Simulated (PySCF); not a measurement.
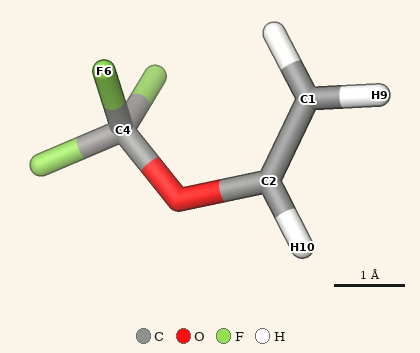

*The structure as given in the input (stick view, seen at a tilt; atoms are numbered from 1 in the order of the input).*

# C3H3F3O: excited-state calculation

C3H3F3O, computed with TDDFT OPBE/pcseg-1, vertical, gas phase, core orbitals frozen in the response (PySCF 2.14.0).

The geometry comes from this level: GFN2-xTB. It belongs to a series of runs on one base structure; here: OPBE/pcseg-1; 12 states; aux def2-qzvpp-jkfit.

**The input**
```
{"job": {"kind": "uv", "xc": "OPBE", "basis": "pcseg-1", "nstates": 12, "ntriplets": 0, "tda": false, "scf": {"aux": "def2-qzvpp-jkfit"}}, "charge": 0, "multiplicity": 1}
C     -1.413379    -0.336176     0.384093
C     -0.854534     0.094051    -0.726598
O      0.494271     0.369618    -0.949137
C      1.365901     0.200004     0.028742
F      2.576292     0.522786    -0.411575
F      1.131486     0.960165     1.111947
F      1.442485    -1.062252     0.483641
H     -0.874468    -0.534630     1.293427
H     -2.473377    -0.504895     0.405731
H     -1.385793     0.295983    -1.642797
```

The first line tells a small driver script what to run in PySCF; the rest is the geometry in Å.

Launch command:
```bash
OMP_NUM_THREADS=1 python <driver script> task.json out
```

**What the program printed**
```
final grid: 95760 points
cycle   1  E = -490.3410163404  dE =  1.165e+00  |g| = 9.197e-01  |ddm| = 3.198e+00
cycle   2  E = -490.0378584231  dE =  3.032e-01  |g| = 1.615e+00  |ddm| = 1.504e+00
cycle   3  E = -490.4902616477  dE = -4.524e-01  |g| = 1.399e-01  |ddm| = 1.023e+00
cycle   4  E = -490.4928716290  dE = -2.610e-03  |g| = 9.874e-02  |ddm| = 2.159e-01
cycle   5  E = -490.4950959385  dE = -2.224e-03  |g| = 2.355e-02  |ddm| = 9.739e-02
cycle   6  E = -490.4952256606  dE = -1.297e-04  |g| = 6.135e-03  |ddm| = 2.356e-02
cycle   7  E = -490.4952339609  dE = -8.300e-06  |g| = 1.900e-03  |ddm| = 6.220e-03
cycle   8  E = -490.4952346383  dE = -6.774e-07  |g| = 4.881e-04  |ddm| = 1.612e-03
cycle   9  E = -490.4952346859  dE = -4.760e-08  |g| = 1.144e-04  |ddm| = 4.465e-04
cycle  10  E = -490.4952346883  dE = -2.428e-09  |g| = 3.918e-05  |ddm| = 1.060e-04
cycle  11  E = -490.4952346886  dE = -2.233e-10  |g| = 2.065e-05  |ddm| = 3.722e-05
converged SCF energy = -490.4952346886

Static polarisability (au): isotropic 35.676, principal 23.951 35.959 47.117

Singlet excitations
state   eV       nm        f      main configurations
  1   7.4111    167.3   0.25666   H->L 0.90
  2   7.7706    159.6   0.01144   H->L+1 1.00
  3   8.5737    144.6   0.00010   H-1->L 0.89
  4   8.6733    142.9   0.00442   H->L+2 0.66, H->L+3 0.30
  5   8.7222    142.1   0.00897   H-3->L 0.95
  6   8.7767    141.3   0.00374   H->L+3 0.67, H->L+2 0.26
  7   8.9996    137.8   0.02712   H-2->L 0.83, H-6->L 0.08
  8   9.0926    136.4   0.00162   H-4->L 0.96
  9   9.3728    132.3   0.00019   H-5->L 0.99
 10  10.1541    122.1   0.02148   H-6->L 0.79, H-9->L 0.14
 11  10.1657    122.0   0.00162   H->L+4 0.98
 12  10.2846    120.6   0.00173   H->L+5 0.98
```

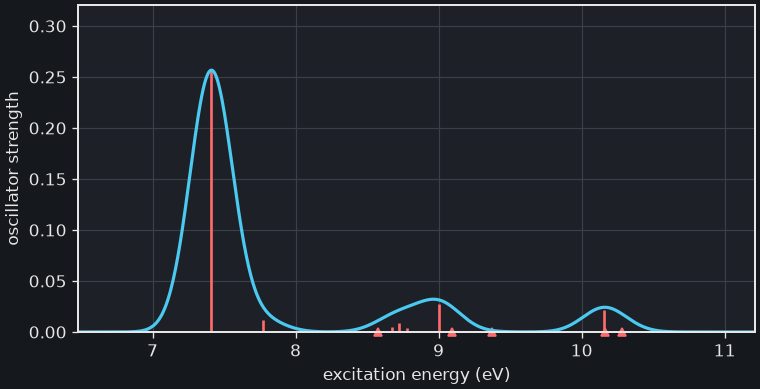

*Computed excitations as sticks (degenerate states added up, dark ones marked on the axis), with a Gaussian envelope of 0.35 eV full width at half maximum, scaled to the tallest.*

Of the 12 states the lowest lies at 7.41 eV (f = 0.257); the strongest line is at 7.41 eV, or 167 nm (f = 0.257).

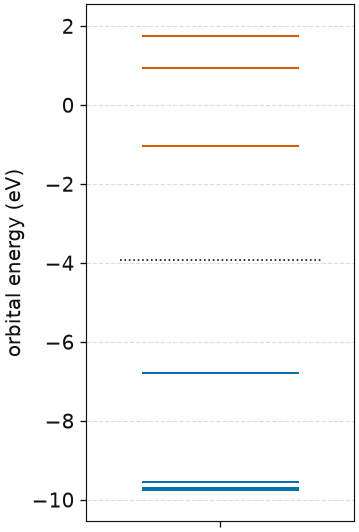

*Orbital energies near the frontier; the dotted line parts filled from empty levels, and levels within 0.02 eV of each other stand side by side.*

Highest filled −6.79 eV, lowest empty −1.04 eV, 5.75 eV apart.

**Results in brief**

| quantity | value |
| --- | --- |
| outcome | converged |
| total energy | −490.495235 hartree |
| HOMO | −6.79 eV |
| LUMO | −1.04 eV |
| dipole moment | 2.11 D |
| mean polarisability | 35.68 a.u. |
| lowest excitation | 7.41 eV |
| hardware | 1 CPU thread, shared host |
| wall time | 11 s |
| peak memory | 0.48 GiB |

**Remarks**

Settings chosen away from the usual ones: OPBE/pcseg-1; 12 states; aux def2-qzvpp-jkfit.

Hardware used: one thread of Intel Xeon Platinum 8488C. The machine was shared with other jobs.
